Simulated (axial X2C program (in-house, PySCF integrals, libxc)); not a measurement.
Run report: NbF, relativistic diatomic calculation

- system: NbF, single determinant with Ω = 3 (not the lowest found).
- method: PBE0, two-component X2C with atomic mean-field Coulomb and Gaunt terms, Nb dyall-cv3z, F dyall-av3z (cores contracted) (axial X2C program (in-house, PySCF integrals, libxc))

Input file:
```
{"zs": [41, 9], "q": 0, "bas": ["dyall-cv3z", "dyall-av3z"], "levels": ["PBE0", "HF", "BLYP"], "cc": true, "r0": 2.11, "thr": -1.0, "nmax": 90, "npts": 10, "nst": 2, "ntry": 6}
```

The line is the task of a batch: nuclear charges, charge, bases, the levels to run, a first guess of the distance and further settings. This report covers PBE0 with spin-orbit coupling. The log is that of the reference distance 1.874 Å, started from orbitals converged before.

The run was one of a batch that the task file lists, launched with:
```bash
python <driver script> task.json out
```

Log:
```
two-component X2C + atomic mean field  PBE0
basis functions 208  fitting functions 976  grid points 5077
iter        total energy     max residual
   1      -3917.554262043     3.44e-05
   2      -3917.554262052     2.11e-05
   3      -3917.554262055     1.33e-05
converged
one-electron -5614.25028015  Coulomb 1724.23375913  exact exchange -31.95593360  xc functional -98.02907922  nuclear repulsion 104.19764719  atomic mean-field constant -1.75037539
```

The points of the curve:

```csv
R (Å),E (hartree),"dipole (D; origin at the first atom, positive when the second is positive)",highest filled (eV),lowest empty (eV)
1.630,−3917.512882,−0.80,−4.23,−1.90
1.705,−3917.537117,−1.45,−4.51,−2.10
1.762,−3917.547484,−1.91,−4.72,−2.26
1.818,−3917.552795,−2.36,−4.91,−2.41
1.874,−3917.554262,−2.79,−5.08,−2.55
1.940,−3917.552362,−3.28,−5.27,−2.71
2.005,−3917.547671,−3.76,−5.45,−2.86
2.090,−3917.538932,−4.36,−5.64,−3.04
2.193,−3917.525855,−5.08,−5.82,−3.22
```

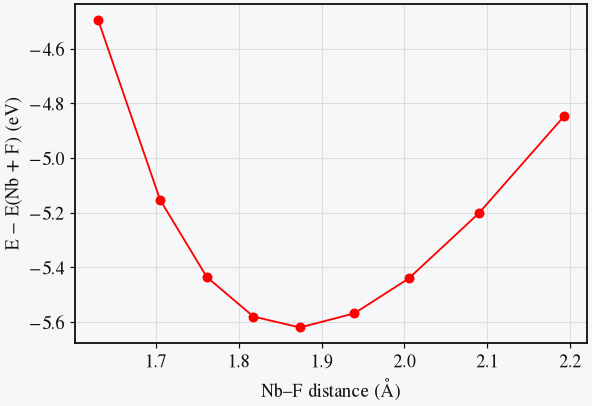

*Energy at 9 bond lengths, for one set of occupations held fixed; the line joins the points.*

A polynomial of degree 6 through 9 points gives rₑ = 1.872 Å, ωₑ = 658.4 cm⁻¹, ωₑxₑ = 3.0 cm⁻¹ and Bₑ = 0.3051 cm⁻¹. The minimum lies 5.62 eV below Nb + F, each computed as one determinant at the same level.

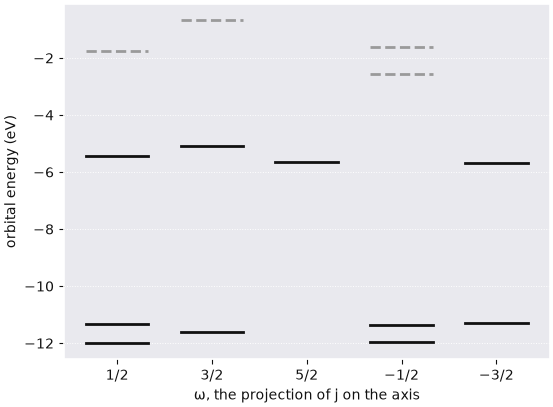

*Orbital energies near the frontier at 1.87 Å, filled (solid) and empty (dashed).*

The highest filled spinor (3/2; 81 % Nb d, 7 % F p) lies at −5.08 eV, the lowest empty one (−1/2; 77 % Nb d, 14 % Nb p) at −2.55 eV.

Results in brief:

```tsv
quantity	value
outcome	converged
bond length rₑ	1.872 Å
ωₑ	658.4 cm⁻¹
energy at the minimum	−3917.55426 hartree
depth below the fragments	5.62 eV
hardware	1 thread of Arm Neoverse V2, 24 GiB of memory available, shared host
wall time	15 s
peak memory	0.78 GiB
```

Notes:

Caveats: 9 of the 10 points asked for were kept.
